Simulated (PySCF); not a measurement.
# CH$_{10}$N$_{2}$OSi$_{3}$: what the fields show

```json
{"atom": "O", "x (Å)": "3.4616", "y (Å)": "-0.8823", "z (Å)": "0.0039"}
{"atom": "C", "x (Å)": "3.0425", "y (Å)": "0.0857", "z (Å)": "0.5907"}
{"atom": "N", "x (Å)": "1.7411", "y (Å)": "0.3893", "z (Å)": "0.6144"}
{"atom": "Si", "x (Å)": "0.7159", "y (Å)": "-0.7329", "z (Å)": "-0.2621"}
{"atom": "N", "x (Å)": "-0.8883", "y (Å)": "-0.0804", "z (Å)": "-0.1032"}
{"atom": "Si", "x (Å)": "-2.2059", "y (Å)": "-1.2102", "z (Å)": "0.0762"}
{"atom": "Si", "x (Å)": "-1.2427", "y (Å)": "1.5952", "z (Å)": "-0.4450"}
{"atom": "H", "x (Å)": "3.7030", "y (Å)": "0.7785", "z (Å)": "1.1426"}
{"atom": "H", "x (Å)": "1.4207", "y (Å)": "1.1998", "z (Å)": "1.1173"}
{"atom": "H", "x (Å)": "1.1362", "y (Å)": "-0.7528", "z (Å)": "-1.6601"}
{"atom": "H", "x (Å)": "0.7789", "y (Å)": "-2.0198", "z (Å)": "0.4156"}
{"atom": "H", "x (Å)": "-2.3872", "y (Å)": "-1.9386", "z (Å)": "-1.1812"}
{"atom": "H", "x (Å)": "-3.3994", "y (Å)": "-0.4333", "z (Å)": "0.4034"}
{"atom": "H", "x (Å)": "-1.8754", "y (Å)": "-2.1335", "z (Å)": "1.1587"}
{"atom": "H", "x (Å)": "0.0086", "y (Å)": "2.3006", "z (Å)": "-0.7242"}
{"atom": "H", "x (Å)": "-2.1330", "y (Å)": "1.6846", "z (Å)": "-1.6038"}
{"atom": "H", "x (Å)": "-1.8838", "y (Å)": "2.1620", "z (Å)": "0.7460"}
```

Geometry: GFN2-xTB.

All numbers below come from PySCF, PBE0/pcSseg-1, SCF density, gas phase, non-relativistic.

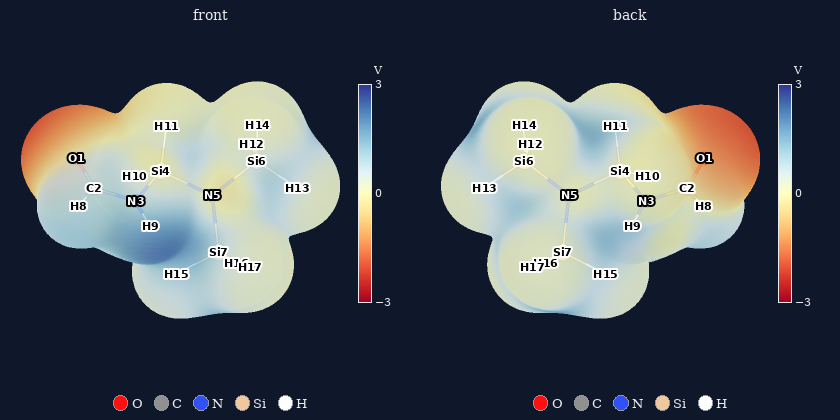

Figure 1. The electrostatic potential painted on the density surface at 0.002 e/bohr³, seen from the front and from behind; the colour scale runs from red (negative) to blue (positive).

Q: Where is the surface potential most negative and most positive?

A: The most negative region (about −1.9 V) lies over O1, the most positive (about +2.3 V) over H9. O1 is a likely acceptor of a hydrogen bond.

Q: How polar is the molecule by this calculation?

A: Its dipole moment is 3.46 D.

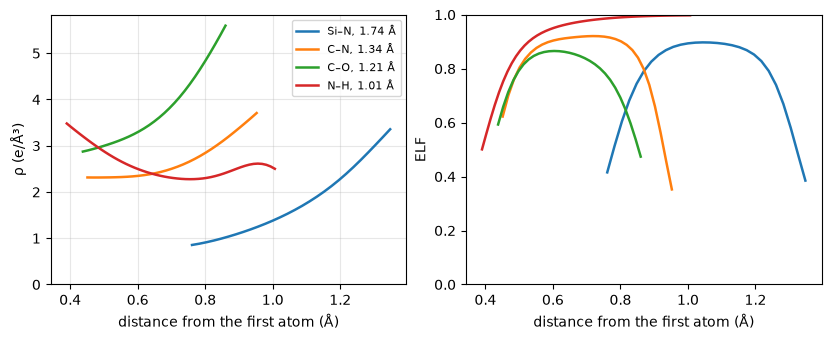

Figure 2. Total electron density and ELF along straight lines between neighbouring atoms. The curves leave out the atomic cores.

Q: What kind of bonding do the profiles show?

A: Si–N (1.74 Å): the density is about 1 e/Å³ at the midpoint; the ELF peaks at about 0.90 between the atoms, as expected for a polar covalent bond.
C–N (1.34 Å): ρ at the midpoint is about 2.4 e/Å³; the ELF peaks at about 0.90 between the atoms: localised, covalent bonding.
C–O (1.21 Å): the density is about 3.3 e/Å³ at the midpoint; the ELF peaks at about 0.85 between the atoms: a multiple bond.
N–H (1.01 Å): the density is about 2.9 e/Å³ at the midpoint; the ELF climbs to about 1 towards the hydrogen, as it does in any bond to H: an ordinary covalent bond to hydrogen.

Run time: the PBE0/pcSseg-1 NMR shielding run behind this (17 atoms in its input) took 70 s on one thread of Arm Neoverse N1, with a peak memory of 0.85 GiB. The host was shared with other jobs, which can slow a run.
